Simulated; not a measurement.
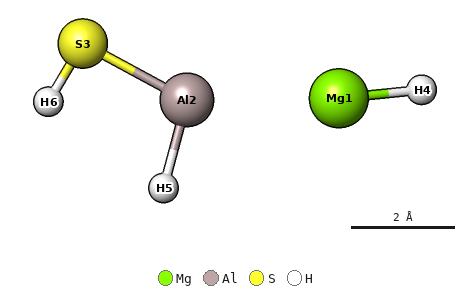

Fig. 1: The input geometry (ball-and-stick view, seen on its broad side; atoms are numbered from 1 in the order of the input). Sticks mark near contacts.

## Molecular dynamics of AlMgH$_{3}$S (part 1 of 3)

AlMgH$_{3}$S, computed with UKS PBE0-D4/def2-SVP.

It belongs to a series of runs on one base structure; here: dynamics from the last frame of an earlier run. Figures and captions count atoms from 1; the log counts them from 0 in places.

**Input**
```yaml
crystal:
  periodic: [false, false, false]
  atoms:
    - { symbol: Mg, position_ang: [-2.180252, -0.368092, -1.581268] }
    - { symbol: Al, position_ang: [0.226398, 0.108259, 0.092699] }
    - { symbol: S, position_ang: [1.496431, -0.357913, 1.954455] }
    - { symbol: H, position_ang: [-3.440555, -0.967435, -2.531057] }
    - { symbol: H, position_ang: [1.297975, 1.110975, -0.900925] }
    - { symbol: H, position_ang: [2.59784, 0.140271, 1.388342] }
magnetization:
  spin_polarized: true
basis:
  gaussian: { orbitals: def2-SVP }
hamiltonian:
  xc: pbe0
  dispersion: d4
md:
  timestep: 1.0
  n_steps: 250
  ensemble: nvt_nose_hoover
  temperature: 500.0
  initial_velocities: maxwell_boltzmann
  seed: 341812
```

Command:
```bash
dft run input.yaml --threads 2 --pin off --max-ram 3072MiB --backend cpu --events-out ev --progress --plain --runs-dir out
```

**The program's output**
```
Engine: dft, aarch64-unknown-linux-gnu
Functional definition: PBE0
  parameter a = 0.25
  parameter kappa = 0.804
  parameter beta = 0.06672455060314922
  exchange = (1 - a)*pbe_x(kappa = kappa, mu = beta*pi^2/3) + a*exact_x
  correlation = pbe_c(beta = beta)
662 factors; integrals over basis functions are off by at most 2.9e-4 eV
mean field evaluation 1: about -22906.7512 eV, gradient 1.2e1 eV
mean field evaluation 2: about -22906.8348 eV, gradient 1.3e1 eV
mean field evaluation 4: about -22908.1398 eV, gradient 4.0e-1 eV
mean field evaluation 8: about -22908.1681 eV, gradient 2.2e-2 eV
mean field -22908.16808311 eV, -841.8596493403 hartree, gradient 3.8e-5 eV, S^2 0.000000; 0 other end points of the search recorded, 0 dependent functions left out
the calculation of the forces begins
reference -22908.16811982 eV, -841.8596506892 hartree; 22, 22 occupied and 47, 47 virtual orbitals, 662 factors
md step     0: t =     0.00 fs  T =   500.0 K  F+E_penalty+E_count = -22908.25887087 eV  E_kin = 0.258520 eV  conserved = -22908.00035087 eV  (30 SCF iters)
these checks for a lower state are left out or cut short: starts, cluster_reference, orbital_swaps, neighbouring_geometries, increment
662 factors; integrals over basis functions are off by at most 2.9e-4 eV
mean field evaluation 16: about -22908.1682 eV, gradient 9.3e-1 eV
mean field -22908.19937514 eV, -841.8607993012 hartree, gradient 9.6e-6 eV, S^2 0.000000; 0 other end points of the search recorded, 0 dependent functions left out
the calculation of the forces begins
reference -22908.19941181 eV, -841.8608006488 hartree; 22, 22 occupied and 47, 47 virtual orbitals, 662 factors
md step     1: t =     1.00 fs  T =   557.3 K  F+E_penalty+E_count = -22908.28906684 eV  E_kin = 0.288126 eV  conserved = -22908.00094013 eV  (32 SCF iters, 27 dispersion substeps)
[... from here on the SCF iterations and repeated set-up lines of each step are left out, up to the last step ...]
md step     2: t =     2.00 fs  T =   622.2 K  F+E_penalty+E_count = -22908.32348529 eV  E_kin = 0.321679 eV  conserved = -22908.00179765 eV  (33 SCF iters, 29 dispersion substeps)
md step     3: t =     3.00 fs  T =   670.4 K  F+E_penalty+E_count = -22908.34933066 eV  E_kin = 0.346614 eV  conserved = -22908.00268260 eV  (32 SCF iters, 29 dispersion substeps)
md step     4: t =     4.00 fs  T =   677.5 K  F+E_penalty+E_count = -22908.35366873 eV  E_kin = 0.350309 eV  conserved = -22908.00327712 eV  (32 SCF iters, 31 dispersion substeps)
md step     5: t =     5.00 fs  T =   629.4 K  F+E_penalty+E_count = -22908.32877245 eV  E_kin = 0.325449 eV  conserved = -22908.00317035 eV  (32 SCF iters, 31 dispersion substeps)
md step     6: t =     6.00 fs  T =   534.0 K  F+E_penalty+E_count = -22908.27836148 eV  E_kin = 0.276085 eV  conserved = -22908.00204637 eV  (32 SCF iters, 31 dispersion substeps)
md step     7: t =     7.00 fs  T =   427.0 K  F+E_penalty+E_count = -22908.22134117 eV  E_kin = 0.220767 eV  conserved = -22908.00027565 eV  (31 SCF iters, 31 dispersion substeps)
md step     8: t =     8.00 fs  T =   358.9 K  F+E_penalty+E_count = -22908.18505625 eV  E_kin = 0.185568 eV  conserved = -22907.99914073 eV  (31 SCF iters, 31 dispersion substeps)
md step     9: t =     9.00 fs  T =   360.5 K  F+E_penalty+E_count = -22908.18643182 eV  E_kin = 0.186389 eV  conserved = -22907.99965896 eV  (32 SCF iters, 31 dispersion substeps)
md step    10: t =    10.00 fs  T =   418.1 K  F+E_penalty+E_count = -22908.21782387 eV  E_kin = 0.216151 eV  conserved = -22908.00126157 eV  (33 SCF iters, 31 dispersion substeps)
md step    11: t =    11.00 fs  T =   487.3 K  F+E_penalty+E_count = -22908.25493935 eV  E_kin = 0.251967 eV  conserved = -22908.00253638 eV  (31 SCF iters, 31 dispersion substeps)
md step    12: t =    12.00 fs  T =   529.3 K  F+E_penalty+E_count = -22908.27696191 eV  E_kin = 0.273660 eV  conserved = -22908.00283912 eV  (32 SCF iters, 31 dispersion substeps)
md step    13: t =    13.00 fs  T =   530.0 K  F+E_penalty+E_count = -22908.27697074 eV  E_kin = 0.274020 eV  conserved = -22908.00245815 eV  (31 SCF iters, 31 dispersion substeps)
md step    14: t =    14.00 fs  T =   496.3 K  F+E_penalty+E_count = -22908.25897420 eV  E_kin = 0.256622 eV  conserved = -22908.00182756 eV  (31 SCF iters, 31 dispersion substeps)
md step    15: t =    15.00 fs  T =   445.0 K  F+E_penalty+E_count = -22908.23177874 eV  E_kin = 0.230084 eV  conserved = -22908.00114117 eV  (33 SCF iters, 31 dispersion substeps)
md step    16: t =    16.00 fs  T =   395.7 K  F+E_penalty+E_count = -22908.20563012 eV  E_kin = 0.204568 eV  conserved = -22908.00048778 eV  (33 SCF iters, 31 dispersion substeps)
md step    17: t =    17.00 fs  T =   367.2 K  F+E_penalty+E_count = -22908.19041483 eV  E_kin = 0.189831 eV  conserved = -22907.99999802 eV  (33 SCF iters, 31 dispersion substeps)
md step    18: t =    18.00 fs  T =   373.5 K  F+E_penalty+E_count = -22908.19353596 eV  E_kin = 0.193125 eV  conserved = -22907.99982434 eV  (30 SCF iters, 31 dispersion substeps)
md step    19: t =    19.00 fs  T =   419.6 K  F+E_penalty+E_count = -22908.21761094 eV  E_kin = 0.216975 eV  conserved = -22908.00005871 eV  (27 SCF iters, 31 dispersion substeps)
md step    20: t =    20.00 fs  T =   498.7 K  F+E_penalty+E_count = -22908.25906157 eV  E_kin = 0.257830 eV  conserved = -22908.00067226 eV  (33 SCF iters, 31 dispersion substeps)
md step    21: t =    21.00 fs  T =   592.7 K  F+E_penalty+E_count = -22908.30849293 eV  E_kin = 0.306448 eV  conserved = -22908.00150657 eV  (31 SCF iters, 31 dispersion substeps)
md step    22: t =    22.00 fs  T =   677.5 K  F+E_penalty+E_count = -22908.35313609 eV  E_kin = 0.350292 eV  conserved = -22908.00231774 eV  (32 SCF iters, 31 dispersion substeps)
md step    23: t =    23.00 fs  T =   729.9 K  F+E_penalty+E_count = -22908.38078045 eV  E_kin = 0.377407 eV  conserved = -22908.00283538 eV  (33 SCF iters, 31 dispersion substeps)
md step    24: t =    24.00 fs  T =   736.4 K  F+E_penalty+E_count = -22908.38412952 eV  E_kin = 0.380756 eV  conserved = -22908.00278940 eV  (33 SCF iters, 33 dispersion substeps)
md step    25: t =    25.00 fs  T =   700.4 K  F+E_penalty+E_count = -22908.36481404 eV  E_kin = 0.362139 eV  conserved = -22908.00201153 eV  (33 SCF iters, 33 dispersion substeps)
md step    26: t =    26.00 fs  T =   645.5 K  F+E_penalty+E_count = -22908.33529567 eV  E_kin = 0.333761 eV  conserved = -22908.00076921 eV  (34 SCF iters, 33 dispersion substeps)
md step    27: t =    27.00 fs  T =   606.3 K  F+E_penalty+E_count = -22908.31424401 eV  E_kin = 0.313456 eV  conserved = -22907.99990842 eV  (31 SCF iters, 33 dispersion substeps)
md step    28: t =    28.00 fs  T =   605.7 K  F+E_penalty+E_count = -22908.31430370 eV  E_kin = 0.313170 eV  conserved = -22908.00012892 eV  (33 SCF iters, 33 dispersion substeps)
md step    29: t =    29.00 fs  T =   638.5 K  F+E_penalty+E_count = -22908.33242210 eV  E_kin = 0.330142 eV  conserved = -22908.00113247 eV  (34 SCF iters, 33 dispersion substeps)
md step    30: t =    30.00 fs  T =   677.9 K  F+E_penalty+E_count = -22908.35382783 eV  E_kin = 0.350484 eV  conserved = -22908.00202505 eV  (32 SCF iters, 33 dispersion substeps)
md step    31: t =    31.00 fs  T =   697.6 K  F+E_penalty+E_count = -22908.36453724 eV  E_kin = 0.360709 eV  conserved = -22908.00230625 eV  (33 SCF iters, 33 dispersion substeps)
md step    32: t =    32.00 fs  T =   687.1 K  F+E_penalty+E_count = -22908.35909883 eV  E_kin = 0.355269 eV  conserved = -22908.00207423 eV  (32 SCF iters, 33 dispersion substeps)
md step    33: t =    33.00 fs  T =   650.5 K  F+E_penalty+E_count = -22908.33995763 eV  E_kin = 0.336343 eV  conserved = -22908.00160657 eV  (33 SCF iters, 33 dispersion substeps)
md step    34: t =    34.00 fs  T =   600.3 K  F+E_penalty+E_count = -22908.31370486 eV  E_kin = 0.310369 eV  conserved = -22908.00107290 eV  (33 SCF iters, 33 dispersion substeps)
md step    35: t =    35.00 fs  T =   551.7 K  F+E_penalty+E_count = -22908.28835882 eV  E_kin = 0.285275 eV  conserved = -22908.00057245 eV  (34 SCF iters, 33 dispersion substeps)
md step    36: t =    36.00 fs  T =   519.4 K  F+E_penalty+E_count = -22908.27153673 eV  E_kin = 0.268552 eV  conserved = -22908.00023519 eV  (33 SCF iters, 33 dispersion substeps)
md step    37: t =    37.00 fs  T =   512.9 K  F+E_penalty+E_count = -22908.26835799 eV  E_kin = 0.265196 eV  conserved = -22908.00018065 eV  (36 SCF iters, 33 dispersion substeps)
md step    38: t =    38.00 fs  T =   534.0 K  F+E_penalty+E_count = -22908.27970287 eV  E_kin = 0.276079 eV  conserved = -22908.00040406 eV  (32 SCF iters, 33 dispersion substeps)
md step    39: t =    39.00 fs  T =   576.3 K  F+E_penalty+E_count = -22908.30224702 eV  E_kin = 0.297965 eV  conserved = -22908.00080429 eV  (32 SCF iters, 33 dispersion substeps)
md step    40: t =    40.00 fs  T =   628.2 K  F+E_penalty+E_count = -22908.32989809 eV  E_kin = 0.324821 eV  conserved = -22908.00130873 eV  (33 SCF iters, 33 dispersion substeps)
md step    41: t =    41.00 fs  T =   675.1 K  F+E_penalty+E_count = -22908.35502852 eV  E_kin = 0.349048 eV  conserved = -22908.00187859 eV  (33 SCF iters, 33 dispersion substeps)
md step    42: t =    42.00 fs  T =   701.3 K  F+E_penalty+E_count = -22908.36942570 eV  E_kin = 0.362577 eV  conserved = -22908.00236811 eV  (33 SCF iters, 33 dispersion substeps)
md step    43: t =    43.00 fs  T =   695.1 K  F+E_penalty+E_count = -22908.36675776 eV  E_kin = 0.359417 eV  conserved = -22908.00244742 eV  (33 SCF iters, 33 dispersion substeps)
md step    44: t =    44.00 fs  T =   657.9 K  F+E_penalty+E_count = -22908.34732846 eV  E_kin = 0.340175 eV  conserved = -22908.00183017 eV  (32 SCF iters, 33 dispersion substeps)
md step    45: t =    45.00 fs  T =   609.5 K  F+E_penalty+E_count = -22908.32161608 eV  E_kin = 0.315121 eV  conserved = -22908.00074811 eV  (32 SCF iters, 33 dispersion substeps)
md step    46: t =    46.00 fs  T =   580.2 K  F+E_penalty+E_count = -22908.30619850 eV  E_kin = 0.300000 eV  conserved = -22908.00003737 eV  (32 SCF iters, 33 dispersion substeps)
md step    47: t =    47.00 fs  T =   589.3 K  F+E_penalty+E_count = -22908.31162086 eV  E_kin = 0.304688 eV  conserved = -22908.00035172 eV  (32 SCF iters, 33 dispersion substeps)
md step    48: t =    48.00 fs  T =   628.3 K  F+E_penalty+E_count = -22908.33327862 eV  E_kin = 0.324852 eV  conserved = -22908.00139405 eV  (32 SCF iters, 33 dispersion substeps)
md step    49: t =    49.00 fs  T =   668.5 K  F+E_penalty+E_count = -22908.35549488 eV  E_kin = 0.345636 eV  conserved = -22908.00232697 eV  (31 SCF iters, 33 dispersion substeps)
md step    50: t =    50.00 fs  T =   682.3 K  F+E_penalty+E_count = -22908.36351302 eV  E_kin = 0.352802 eV  conserved = -22908.00263224 eV  (32 SCF iters, 33 dispersion substeps)
md step    51: t =    51.00 fs  T =   658.9 K  F+E_penalty+E_count = -22908.35162908 eV  E_kin = 0.340666 eV  conserved = -22908.00231446 eV  (32 SCF iters, 33 dispersion substeps)
md step    52: t =    52.00 fs  T =   605.3 K  F+E_penalty+E_count = -22908.32380880 eV  E_kin = 0.312955 eV  conserved = -22908.00164400 eV  (32 SCF iters, 33 dispersion substeps)
md step    53: t =    53.00 fs  T =   540.1 K  F+E_penalty+E_count = -22908.28989737 eV  E_kin = 0.279232 eV  conserved = -22908.00093253 eV  (31 SCF iters, 33 dispersion substeps)
md step    54: t =    54.00 fs  T =   483.8 K  F+E_penalty+E_count = -22908.26076770 eV  E_kin = 0.250138 eV  conserved = -22908.00042226 eV  (31 SCF iters, 33 dispersion substeps)
md step    55: t =    55.00 fs  T =   451.6 K  F+E_penalty+E_count = -22908.24436106 eV  E_kin = 0.233487 eV  conserved = -22908.00023161 eV  (31 SCF iters, 33 dispersion substeps)
md step    56: t =    56.00 fs  T =   449.2 K  F+E_penalty+E_count = -22908.24368431 eV  E_kin = 0.232277 eV  conserved = -22908.00034812 eV  (31 SCF iters, 33 dispersion substeps)
md step    57: t =    57.00 fs  T =   473.5 K  F+E_penalty+E_count = -22908.25694483 eV  E_kin = 0.244793 eV  conserved = -22908.00066707 eV  (31 SCF iters, 33 dispersion substeps)
md step    58: t =    58.00 fs  T =   514.8 K  F+E_penalty+E_count = -22908.27915978 eV  E_kin = 0.266154 eV  conserved = -22908.00106485 eV  (31 SCF iters, 33 dispersion substeps)
md step    59: t =    59.00 fs  T =   561.1 K  F+E_penalty+E_count = -22908.30406119 eV  E_kin = 0.290135 eV  conserved = -22908.00148462 eV  (30 SCF iters, 33 dispersion substeps)
md step    60: t =    60.00 fs  T =   599.9 K  F+E_penalty+E_count = -22908.32510150 eV  E_kin = 0.310163 eV  conserved = -22908.00194452 eV  (30 SCF iters, 33 dispersion substeps)
md step    61: t =    61.00 fs  T =   618.2 K  F+E_penalty+E_count = -22908.33557652 eV  E_kin = 0.319622 eV  conserved = -22908.00236594 eV  (30 SCF iters, 33 dispersion substeps)
md step    62: t =    62.00 fs  T =   606.6 K  F+E_penalty+E_count = -22908.33024061 eV  E_kin = 0.313646 eV  conserved = -22908.00238949 eV  (30 SCF iters, 33 dispersion substeps)
md step    63: t =    63.00 fs  T =   568.8 K  F+E_penalty+E_count = -22908.31052573 eV  E_kin = 0.294075 eV  conserved = -22908.00163695 eV  (31 SCF iters, 33 dispersion substeps)
md step    64: t =    64.00 fs  T =   528.8 K  F+E_penalty+E_count = -22908.28921183 eV  E_kin = 0.273423 eV  conserved = -22908.00039578 eV  (31 SCF iters, 33 dispersion substeps)
md step    65: t =    65.00 fs  T =   521.6 K  F+E_penalty+E_count = -22908.28534914 eV  E_kin = 0.269672 eV  conserved = -22907.99972195 eV  (31 SCF iters, 31 dispersion substeps)
md step    66: t =    66.00 fs  T =   565.0 K  F+E_penalty+E_count = -22908.30898882 eV  E_kin = 0.292113 eV  conserved = -22908.00033142 eV  (31 SCF iters, 31 dispersion substeps)
md step    67: t =    67.00 fs  T =   642.6 K  F+E_penalty+E_count = -22908.35114981 eV  E_kin = 0.332238 eV  conserved = -22908.00169818 eV  (31 SCF iters, 31 dispersion substeps)
md step    68: t =    68.00 fs  T =   716.3 K  F+E_penalty+E_count = -22908.39111212 eV  E_kin = 0.370376 eV  conserved = -22908.00274465 eV  (31 SCF iters, 31 dispersion substeps)
md step    69: t =    69.00 fs  T =   754.7 K  F+E_penalty+E_count = -22908.41203167 eV  E_kin = 0.390225 eV  conserved = -22908.00293495 eV  (30 SCF iters, 33 dispersion substeps)
md step    70: t =    70.00 fs  T =   749.3 K  F+E_penalty+E_count = -22908.40965117 eV  E_kin = 0.387433 eV  conserved = -22908.00240046 eV  (30 SCF iters, 33 dispersion substeps)
md step    71: t =    71.00 fs  T =   713.4 K  F+E_penalty+E_count = -22908.39118758 eV  E_kin = 0.368877 eV  conserved = -22908.00152788 eV  (31 SCF iters, 33 dispersion substeps)
md step    72: t =    72.00 fs  T =   671.5 K  F+E_penalty+E_count = -22908.36963912 eV  E_kin = 0.347192 eV  conserved = -22908.00071361 eV  (31 SCF iters, 33 dispersion substeps)
md step    73: t =    73.00 fs  T =   647.0 K  F+E_penalty+E_count = -22908.35745882 eV  E_kin = 0.334529 eV  conserved = -22908.00026077 eV  (31 SCF iters, 33 dispersion substeps)
md step    74: t =    74.00 fs  T =   653.4 K  F+E_penalty+E_count = -22908.36168435 eV  E_kin = 0.337812 eV  conserved = -22908.00025129 eV  (31 SCF iters, 33 dispersion substeps)
md step    75: t =    75.00 fs  T =   691.2 K  F+E_penalty+E_count = -22908.38253792 eV  E_kin = 0.357363 eV  conserved = -22908.00053917 eV  (31 SCF iters, 33 dispersion substeps)
md step    76: t =    76.00 fs  T =   752.0 K  F+E_penalty+E_count = -22908.41553437 eV  E_kin = 0.388833 eV  conserved = -22908.00093838 eV  (31 SCF iters, 33 dispersion substeps)
md step    77: t =    77.00 fs  T =   823.7 K  F+E_penalty+E_count = -22908.45430453 eV  E_kin = 0.425873 eV  conserved = -22908.00138569 eV  (31 SCF iters, 33 dispersion substeps)
md step    78: t =    78.00 fs  T =   892.2 K  F+E_penalty+E_count = -22908.49172714 eV  E_kin = 0.461310 eV  conserved = -22908.00190488 eV  (31 SCF iters, 35 dispersion substeps)
md step    79: t =    79.00 fs  T =   942.4 K  F+E_penalty+E_count = -22908.51986859 eV  E_kin = 0.487253 eV  conserved = -22908.00244683 eV  (30 SCF iters, 35 dispersion substeps)
md step    80: t =    80.00 fs  T =   959.9 K  F+E_penalty+E_count = -22908.53105187 eV  E_kin = 0.496305 eV  conserved = -22908.00275914 eV  (30 SCF iters, 35 dispersion substeps)
md step    81: t =    81.00 fs  T =   938.9 K  F+E_penalty+E_count = -22908.52182060 eV  E_kin = 0.485472 eV  conserved = -22908.00243989 eV  (31 SCF iters, 35 dispersion substeps)
md step    82: t =    82.00 fs  T =   892.4 K  F+E_penalty+E_count = -22908.49860786 eV  E_kin = 0.461419 eV  conserved = -22908.00132843 eV  (31 SCF iters, 35 dispersion substeps)
md step    83: t =    83.00 fs  T =   853.7 K  F+E_penalty+E_count = -22908.47922831 eV  E_kin = 0.441412 eV  conserved = -22908.00000530 eV  (31 SCF iters, 35 dispersion substeps)
md step    84: t =    84.00 fs  T =   859.2 K  F+E_penalty+E_count = -22908.48363855 eV  E_kin = 0.444246 eV  conserved = -22907.99958575 eV  (31 SCF iters, 35 dispersion substeps)
md step    85: t =    85.00 fs  T =   919.4 K  F+E_penalty+E_count = -22908.51787486 eV  E_kin = 0.475353 eV  conserved = -22908.00055523 eV  (31 SCF iters, 35 dispersion substeps)
md step    86: t =    86.00 fs  T =  1007.2 K  F+E_penalty+E_count = -22908.56733820 eV  E_kin = 0.520782 eV  conserved = -22908.00214186 eV  (31 SCF iters, 35 dispersion substeps)
md step    87: t =    87.00 fs  T =  1078.2 K  F+E_penalty+E_count = -22908.60786317 eV  E_kin = 0.557479 eV  conserved = -22908.00318612 eV  (30 SCF iters, 37 dispersion substeps)
md step    88: t =    88.00 fs  T =  1101.1 K  F+E_penalty+E_count = -22908.62279653 eV  E_kin = 0.569327 eV  conserved = -22908.00320606 eV  (31 SCF iters, 37 dispersion substeps)
md step    89: t =    89.00 fs  T =  1073.2 K  F+E_penalty+E_count = -22908.61087029 eV  E_kin = 0.554907 eV  conserved = -22908.00247693 eV  (31 SCF iters, 37 dispersion substeps)
md step    90: t =    90.00 fs  T =  1014.3 K  F+E_penalty+E_count = -22908.58272133 eV  E_kin = 0.524455 eV  conserved = -22908.00153355 eV  (31 SCF iters, 37 dispersion substeps)
md step    91: t =    91.00 fs  T =   951.8 K  F+E_penalty+E_count = -22908.55282945 eV  E_kin = 0.492113 eV  conserved = -22908.00078955 eV  (31 SCF iters, 37 dispersion substeps)
md step    92: t =    92.00 fs  T =   907.8 K  F+E_penalty+E_count = -22908.53283764 eV  E_kin = 0.469343 eV  conserved = -22908.00042941 eV  (31 SCF iters, 37 dispersion substeps)
md step    93: t =    93.00 fs  T =   893.0 K  F+E_penalty+E_count = -22908.52837961 eV  E_kin = 0.461723 eV  conserved = -22908.00044531 eV  (31 SCF iters, 37 dispersion substeps)
md step    94: t =    94.00 fs  T =   906.9 K  F+E_penalty+E_count = -22908.53909313 eV  E_kin = 0.468907 eV  conserved = -22908.00072264 eV  (32 SCF iters, 37 dispersion substeps)
md step    95: t =    95.00 fs  T =   940.7 K  F+E_penalty+E_count = -22908.56043065 eV  E_kin = 0.486370 eV  conserved = -22908.00114778 eV  (31 SCF iters, 37 dispersion substeps)
md step    96: t =    96.00 fs  T =   980.9 K  F+E_penalty+E_count = -22908.58549320 eV  E_kin = 0.507174 eV  conserved = -22908.00169398 eV  (32 SCF iters, 37 dispersion substeps)
md step    97: t =    97.00 fs  T =  1010.9 K  F+E_penalty+E_count = -22908.60567111 eV  E_kin = 0.522689 eV  conserved = -22908.00237105 eV  (32 SCF iters, 37 dispersion substeps)
md step    98: t =    98.00 fs  T =  1011.8 K  F+E_penalty+E_count = -22908.61095939 eV  E_kin = 0.523147 eV  conserved = -22908.00300683 eV  (32 SCF iters, 37 dispersion substeps)
```

Time and hardware: the PBE0-D4/def2-SVP dynamics run behind this (6 atoms in its input) took 14 min of wall time on 2 threads of Arm Neoverse N1, with a peak memory of 0.17 GiB. The host was shared with other jobs. The program was a development build.
